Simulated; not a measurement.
# C$_{2}$H$_{7}$Cl$_{2}$NSi: what the fields show

Input file:

```
crystal:
  periodic: [false, false, false]
  atoms:
    - {symbol: Si, position_ang: [-0.817331, -1.578073, -0.423429]}
    - {symbol: Cl, position_ang: [0.855025, -2.748372, -0.874677]}
    - {symbol: Cl, position_ang: [-1.672510, -1.138129, -2.264820]}
    - {symbol: H, position_ang: [-1.376744, -0.571090, 0.703651]}
    - {symbol: N, position_ang: [-0.219657, 0.069511, 0.146751]}
    - {symbol: C, position_ang: [0.741384, -0.021092, 1.231671]}
    - {symbol: C, position_ang: [-0.137879, 1.299650, -0.617696]}
    - {symbol: H, position_ang: [1.761659, -0.110838, 0.846400]}
    - {symbol: H, position_ang: [0.676333, 0.857897, 1.878633]}
    - {symbol: H, position_ang: [0.529784, -0.916571, 1.827024]}
    - {symbol: H, position_ang: [-0.946202, 1.339792, -1.346651]}
    - {symbol: H, position_ang: [0.815018, 1.354976, -1.156985]}
    - {symbol: H, position_ang: [-0.208880, 2.162438, 0.050030]}
basis:
  gaussian: {orbitals: def2-TZVPP}
hamiltonian: {xc: pbe0, dispersion: d4}
output: {orbitals: {seedname: orbitals}}
```

Launched as:

```sh
dft run in.yaml --threads 2 --pin off --events-out ev --progress --plain --max-ram 20480MiB --backend cpu
```

A transition-state structure; geometry: PBE0-D4/def2-TZVP.

Method: RKS PBE0-D4/def2-TZVPP.

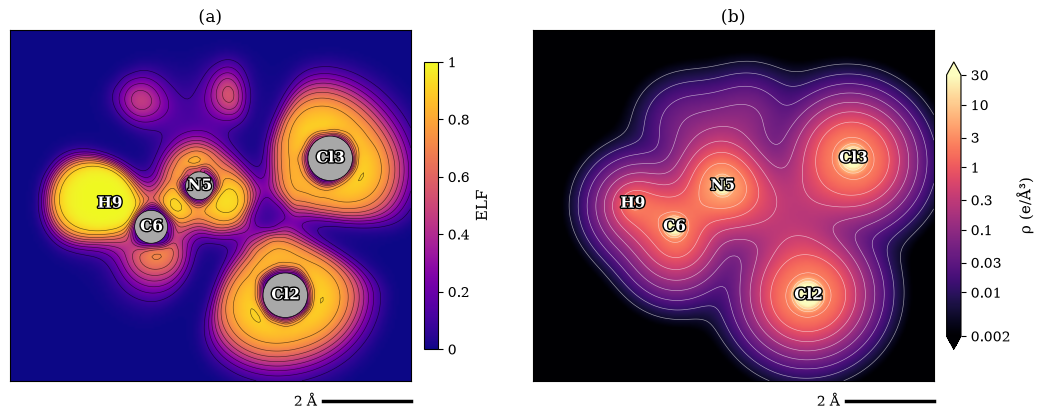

Figure 1. (a) electron localisation function; (b) electron density on the plane of atoms N5, C6 and H9. Grey discs cover the atomic cores in the ELF map.

**Read the bonding off the picture.**

The section cuts through Cl, N, C and H sites.
C–N (1.45 Å): the density is about 1.9 e/Å³ at the midpoint; the ELF peaks at about 0.90 between the atoms: a shared electron pair.
C–H (1.09 Å): the density is about 2 e/Å³ at the midpoint; the ELF climbs to about 1 towards the hydrogen, as it does in any bond to H (a covalent bond by its length).
The ELF also peaks beside Cl2 and Cl3, away from the bonds: lone-pair regions.

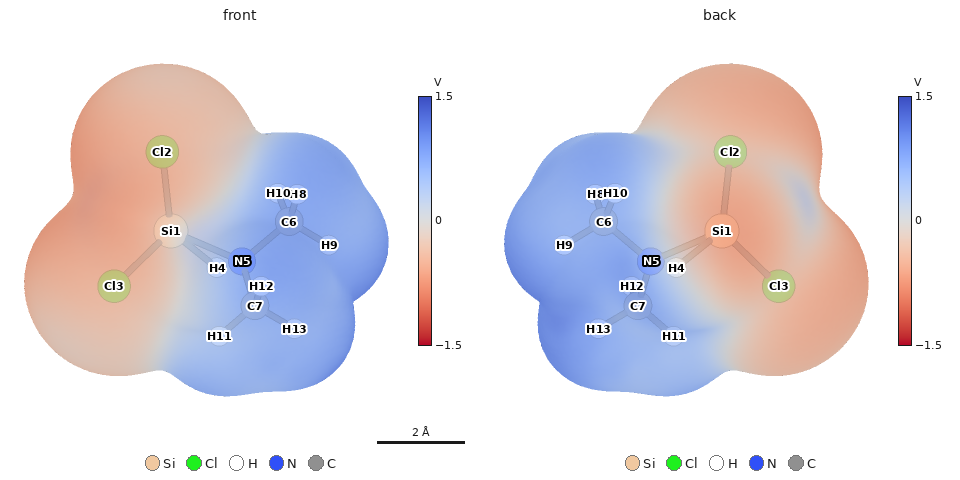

Figure 2. The electrostatic potential painted on the density surface at 0.001 e/bohr³, seen from the front and from behind; red is negative and blue positive.

**Where is the surface potential most negative and most positive?**

The most negative region (about −0.7 V) lies over Cl2 and Cl3, the most positive (about +1.0 V) over H9 and H13.

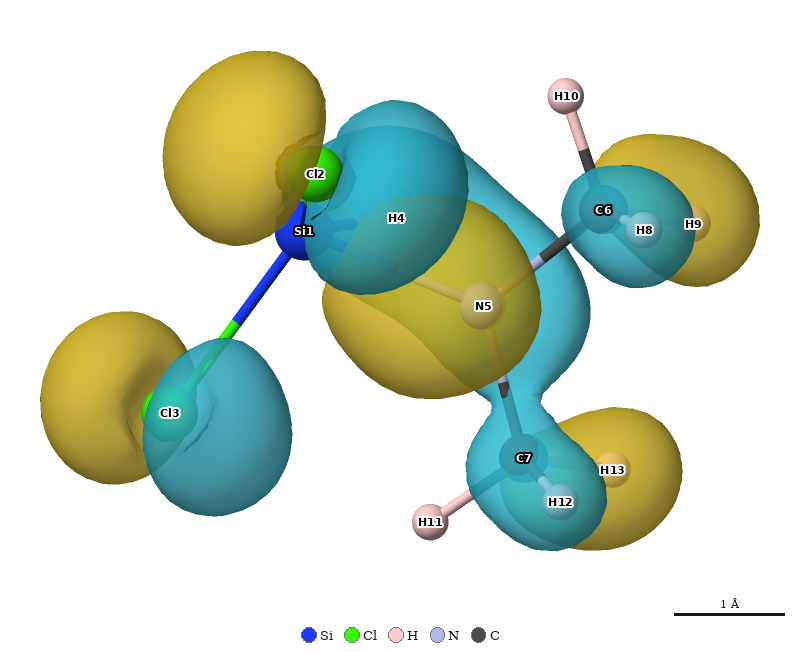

Figure 3. The HOMO−1 at ±0.1 Å⁻³ᐟ² (yellow and cyan are the two phases), seen at a tilt.

**What is the character of this orbital?**

It lies mainly on N5 (about 30 %), Cl2 (about 20 %), Cl3 (about 10 %), Si1 (about 10 %) and H4 (about 5 %). Its energy is −8.58 eV.

Run time: the PBE0-D4/def2-TZVPP run behind this (13 atoms in its input) took 9 s of wall time on 2 threads of AMD EPYC 7R13. The host was shared, so the time is rough. The program was a development build.
